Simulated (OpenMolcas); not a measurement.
# BNH3O (SMILES N[B]O) at 6 levels

We compute a comparison of 6 runs (UHF/STO-3G, UHF/6-311G**, UB3LYP/6-31G*, UBP86/def2-SVP, UPBE0/def2-SVP) of BNH3O. 

The results are computed with OpenMolcas 26.06.

1 further run of the same task is left out (set aside as unsound or not needed).

## 1. Starting point

The species is BNH3O (6 atoms), meant as a doublet with charge 0. SMILES: `N[B]O`. The shape is that of a PBE0-D4/def2-TZVP optimisation. This is one conformer, not always the lowest.

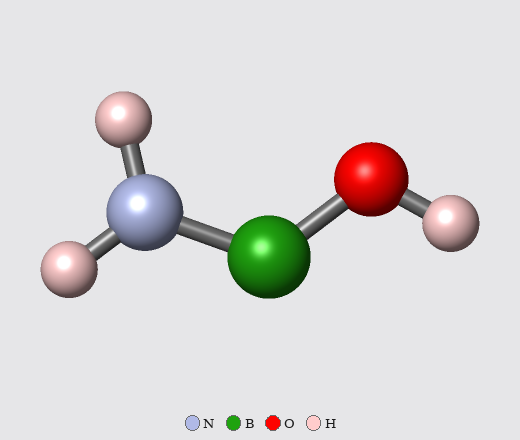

The structure, seen from a chosen angle (nitrogen light blue, boron green, oxygen red, hydrogen pink).

## 2. Energy and forces at UHF/STO-3G (run 1)

Input file job.input:

```
* BH3NO Hartree-Fock

&GATEWAY
 BASLIB=$CurrDir
 COORD
 6
 angstrom
 N       -0.781300       0.184600      -0.560400
 B        0.032600      -0.490400       0.341500
 O        1.270200      -0.047100       0.684600
 H       -1.694900      -0.139800      -0.815500
 H       -0.498900       1.042700      -1.012000
 H        1.714300      -0.614000       1.315700
 BASIS=STO-3G
 GROUP=NoSym

&SEWARD

&SCF
 UHF
 SPIN=2
 THRESHOLDS=1e-10 1e-07 1e-07 1e-05
 PRORBITALS=1 2

&ALASKA
```

The basis set STO-3G is read from a file made from the Basis Set Exchange's data (not shown).

On the command line:

```bash
export MOLCAS_MEM=1860
pymolcas job.input > job.log
```

Standard output:

```text
--- Start Module: gateway ---
[...]
--- Stop Module: gateway /rc=_RC_ALL_IS_WELL_ ---
[...]
      Basis functions           18
[...]
--- Start Module: scf ---
[...]
       Convergence after  14 Iterations
[...]
::    Total SCF energy                               -153.6993600885
[...]
      Total spin, S                                     0.5020917981
[...]
      Total electronic charge=   23.000000
      Total            charge=   -0.000000
[...]
      Dipole Moment (debye):
      Origin of the operator (angstrom)=    0.2101   -0.0744    0.1441
                   X= -5.3793E-01               Y= -6.1105E-01               Z=  1.4339E-01           Total=  8.2663E-01
      Quadrupole Moment (debye*angstrom):
[...]
--- Stop Module: scf /rc=_RC_ALL_IS_WELL_ ---
--- Start Module: alaska ---
[...]
 *              Molecular gradients               *
 **************************************************
  Irreducible representation: a
 ------------------------------------------------------------------------------------------
                              X                       Y                       Z
 ------------------------------------------------------------------------------------------
  N1               -1.88219376470222E-02   -4.22036551172233E-04   -9.63375514838294E-03
  B2                1.34739580692766E-04    1.34658323605299E-02   -9.36303012606343E-03
  O3                1.30995903642184E-02   -2.80281711283878E-02    2.65325765924784E-02
  H4                1.33426045814358E-02    1.96648181868553E-03    5.66938347103707E-03
  H5                2.22803339004529E-03   -8.25905930792104E-03    6.95154965627287E-03
  H6               -9.98303026936198E-03    2.12769528082748E-02   -2.01567244453467E-02
 ------------------------------------------------------------------------------------------
[...]
```

Run time: 2.5 s. Hardware: 1 thread of AMD EPYC 7R43 (Zen 3), shared host; peak memory 0.37 GiB.

## 3. Energy and gradient at UHF/6-311G(d,p) (run 2)

Input file input.xyz:

```xyz
6

N     -0.781300     0.184600    -0.560400
B      0.032600    -0.490400     0.341500
O      1.270200    -0.047100     0.684600
H     -1.694900    -0.139800    -0.815500
H     -0.498900     1.042700    -1.012000
H      1.714300    -0.614000     1.315700
```

Input file mol.inp:

```
>>> EXPORT MOLCAS_PRINT=2

&GATEWAY
  BASLIB=$CurrDir
  COORD=input.xyz
  BASIS=6-311Gss
  GROUP=NoSym

&SEWARD

&SCF
  UHF
  SPIN=2
  THRESHOLDS=1e-10 1e-07 1e-07 1e-05
  PRORBITALS=1 2

&ALASKA
```

The basis set 6-311G** is read from a file made from the Basis Set Exchange's data (not shown).

On the command line:

```bash
export MOLCAS_MEM=1860
pymolcas mol.inp > mol.log
```

Standard output:

```text
--- Start Module: gateway ---
[...]
--- Stop Module: gateway /rc=_RC_ALL_IS_WELL_ ---
[...]
      Basis functions           72
[...]
--- Start Module: scf ---
[...]
       Convergence after  17 Iterations
[...]
::    Total SCF energy                               -155.8225630281
[...]
      Total spin, S                                     0.5019651813
[...]
      Total electronic charge=   23.000000
      Total            charge=   -0.000000
[...]
      Dipole Moment (debye):
      Origin of the operator (angstrom)=    0.2101   -0.0744    0.1441
                   X= -5.2248E-01               Y= -1.6368E-01               Z= -1.6147E-01           Total=  5.7083E-01
      Quadrupole Moment (debye*angstrom):
[...]
--- Stop Module: scf /rc=_RC_ALL_IS_WELL_ ---
[...]
--- Start Module: alaska ---
[...]
 *              Molecular gradients               *
 **************************************************
  Irreducible representation: a
 ------------------------------------------------------------------------------------------
                              X                       Y                       Z
 ------------------------------------------------------------------------------------------
  N1                7.32225169640532E-03   -7.66997301093419E-03    9.23763567966152E-03
  B2               -4.33500423842403E-03   -6.10270964794601E-04   -1.87113787409476E-03
  O3               -5.70648610921243E-03    1.34304516546679E-02   -1.24049524155697E-02
  H4               -9.94979533718254E-03   -3.54887509950741E-03   -2.76348990305464E-03
  H5                2.98921359794790E-03    1.08400183628854E-02   -6.01424453045363E-03
  H6                9.67982039046511E-03   -1.24413509423142E-02    1.38161890435065E-02
 ------------------------------------------------------------------------------------------
[...]
```

Run time: 6.6 s. Hardware: 1 thread of AMD EPYC 7R43 (Zen 3), shared host; peak memory 0.42 GiB.

Runs 3 to 4 aren't shown in full; the table further down has their settings and results.

## 4. Energy and gradient at UBP86/def2-SVP (run 5)

Input file job.inp:

```
* BH3NO Kohn-Sham DFT
&gateway
baslib
$CurrDir
coord
6
angstrom
N       -0.781300       0.184600      -0.560400
B        0.032600      -0.490400       0.341500
O        1.270200      -0.047100       0.684600
H       -1.694900      -0.139800      -0.815500
H       -0.498900       1.042700      -1.012000
H        1.714300      -0.614000       1.315700
basis
def2-SVP
group
NoSym
&seward
gridinput
Grid=UltraFine
End of Grid
&scf
uhf
spin
2
ksdft
2
1.0 GGA_X_B88
1.0 GGA_C_P86
thresholds
1e-10 1e-07 1e-07 1e-05
prorbitals
1
&alaska
```

The basis set def2-SVP is read from a file made from the Basis Set Exchange's data (not shown).

On the command line:

```bash
export MOLCAS_MEM=1860
pymolcas job.inp > job.log
```

Standard output:

```text
--- Start Module: gateway ---
[...]
--- Stop Module: gateway /rc=_RC_ALL_IS_WELL_ ---
[...]
      Basis functions           57
[...]
--- Start Module: scf ---
[...]
       Convergence after  16 Iterations
[...]
::    Total KS-DFT energy                            -156.5284509571
[...]
      Total spin, S                                     0.5011989119
[...]
      Total electronic charge=   23.000000
      Total            charge=   -0.000000
[...]
      Dipole Moment (debye):
      Origin of the operator (angstrom)=    0.2101   -0.0744    0.1441
                   X= -2.5807E-01               Y=  3.2932E-01               Z= -3.6681E-01           Total=  5.5642E-01
      Quadrupole Moment (debye*angstrom):
[...]
--- Stop Module: scf /rc=_RC_ALL_IS_WELL_ ---
[...]
--- Start Module: alaska ---
[...]
 *              Molecular gradients               *
 **************************************************
  Irreducible representation: a
 ------------------------------------------------------------------------------------------
                              X                       Y                       Z
 ------------------------------------------------------------------------------------------
  N1               -1.58098925971384E-03    3.18253190781093E-03   -3.05874018407915E-03
  B2                1.03960978147821E-03    7.48407338634038E-03   -4.69647775507642E-03
  O3               -2.48075082272869E-03   -1.12512662453748E-02    6.56710818943518E-03
  H4                1.31691607300972E-02    4.25844350306059E-03    3.97259146726436E-03
  H5               -3.78435207931038E-03   -1.24183393134349E-02    6.69165026037044E-03
  H6               -6.36267834980009E-03    8.74455676161912E-03   -9.47613197792174E-03
 ------------------------------------------------------------------------------------------
[...]
```

Wall time 20 s (1 thread of AMD EPYC 7R43 (Zen 3), shared host); peak memory 0.39 GiB.

## 5. Energy and gradient at UPBE0/def2-SVP (run 6)

Input file coord.xyz:

```xyz
6

N     -0.781300     0.184600    -0.560400
B      0.032600    -0.490400     0.341500
O      1.270200    -0.047100     0.684600
H     -1.694900    -0.139800    -0.815500
H     -0.498900     1.042700    -1.012000
H      1.714300    -0.614000     1.315700
```

Input file run.inp:

```
* BH3NO Kohn-Sham DFT
>>> EXPORT MOLCAS_PRINT=2

&GATEWAY
 BasLib=$CurrDir
 Coord=coord.xyz
 Basis=def2-SVP
 Group=NoSym

&SEWARD
 GridInput
 Grid=UltraFine
 End of Grid

&SCF
 UHF
 Spin=2
 KSDFT=PBE0
 Thresholds=1e-10 1e-07 1e-07 1e-05
 PrOrbitals=1 1

&ALASKA
```

The basis set def2-SVP is read from a file made from the Basis Set Exchange's data (not shown).

On the command line:

```bash
export MOLCAS_MEM=1860
pymolcas run.inp > run.log
```

Standard output:

```text
--- Start Module: gateway ---
[...]
--- Stop Module: gateway /rc=_RC_ALL_IS_WELL_ ---
[...]
      Basis functions           57
[...]
--- Start Module: scf ---
[...]
       Convergence after  15 Iterations
[...]
::    Total KS-DFT energy                            -156.3539810281
[...]
      Total spin, S                                     0.5012487703
[...]
      Total electronic charge=   23.000000
      Total            charge=   -0.000000
[...]
      Dipole Moment (debye):
      Origin of the operator (angstrom)=    0.2101   -0.0744    0.1441
                   X= -3.4338E-01               Y=  2.1210E-01               Z= -3.2985E-01           Total=  5.2125E-01
      Quadrupole Moment (debye*angstrom):
[...]
--- Stop Module: scf /rc=_RC_ALL_IS_WELL_ ---
[...]
--- Start Module: alaska ---
[...]
 *              Molecular gradients               *
 **************************************************
  Irreducible representation: a
 ------------------------------------------------------------------------------------------
                              X                       Y                       Z
 ------------------------------------------------------------------------------------------
  N1               -1.25008755978939E-03    1.65863632732521E-03   -1.81660519204208E-03
  B2               -3.32925321233857E-03    6.69831848625790E-04   -2.23508400099659E-03
  O3                1.50219344689972E-03   -1.54104689953094E-03    1.87543753951702E-03
  H4                5.49336244859111E-03    1.76105716145880E-03    1.66975579368533E-03
  H5               -1.70094564667411E-03   -4.43424082650301E-03    2.20239571828351E-03
  H6               -7.15269476680547E-04    1.88576238862970E-03   -1.69589985847063E-03
 ------------------------------------------------------------------------------------------
[...]
```

It took 19 s on 1 thread of AMD EPYC 7R43 (Zen 3), shared host; peak memory 0.39 GiB.

## 6. All runs side by side

```
run                                level  integration grid  Cartesian functions  energy (Eh)  dipole moment (D)  HOMO energy (eV)  LUMO energy (eV)  wall time
  1                           UHF/STO-3G                 –                   no  -153.699360               0.83             -6.48              9.27      2.5 s
  2                         UHF/6-311G**                 –                   no  -155.822563               0.57             -8.90              3.21      6.6 s
  3  UB3LYP/6-31G* (spherical functions)         UltraFine                   no  -156.634276               0.42             -4.63             -0.44       18 s
  4  UB3LYP/6-31G* (Cartesian functions)         UltraFine                  yes  -156.637060               0.42             -4.63             -0.45       19 s
  5                       UBP86/def2-SVP         UltraFine                   no  -156.528451               0.56             -3.94             -1.62       20 s
  6                       UPBE0/def2-SVP         UltraFine                   no  -156.353981               0.52             -5.23             -0.54       19 s
```

## 7. Outcome

| quantity | value |
| --- | --- |
| run 6: total energy | -156.35398 Eh |
| run 6: dipole moment | 0.52 D |
| run 6: HOMO energy (highest over α and β) | -5.23 eV |
| run 6: LUMO energy (lowest over α and β) | -0.54 eV |
| run 6: ⟨S²⟩ | 0.752 |
| run 6: largest force on an atom | 0.309 eV/Å |

What this shows: The dipole moment (its size) runs from 0.42 D (UB3LYP/6-31G*) to 0.83 D (UHF/STO-3G). The two ends differ in method and basis. Totals of different functionals can't be ranked against each other. In run 1 the basis is minimal, so the values are rough. All runs together took 86 s, the longest 20 s.
